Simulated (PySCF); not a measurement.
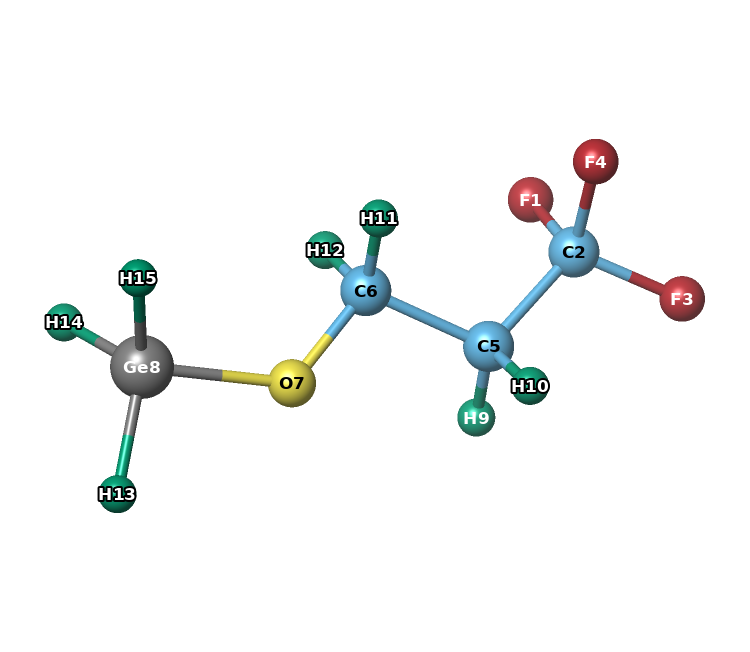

The geometry was computed by an optimisation with GFN2-xTB. No frequency run is at hand to confirm it as a minimum. Level of theory: B3LYP/pcJ-1 (pcSseg-1 on Ge) indirect spin-spin coupling, non-relativistic, gas phase (PySCF 2.14.0). Isotopes: 13C, 19F, 1H, 17O.

Give the spin–spin coupling constants of these pairs, with the number of bonds between them: F1/C2, F1/F3, F1/F4, F3/F4, F1/H9.

| pair | bonds apart | J (Hz) |
| --- | --- | --- |
| F1, C2 | 1 | −342.3 |
| F1, F3 | 2 | 77.5 |
| F1, F4 | 2 | 61.7 |
| F3, F4 | 2 | 77.2 |
| F1, H9 | 3 | 0.6 |

Density functionals are unreliable for couplings to fluorine, so those rows may be far off.

The geometry is semi-empirical. Around Ge such bond lengths and angles can be off by a tenth of an ångström or more and by several degrees, and values that hang on the shape move with them.

The PySCF run behind this (15 atoms in its input) took 3.6 min of wall time on one thread (processor not recorded).
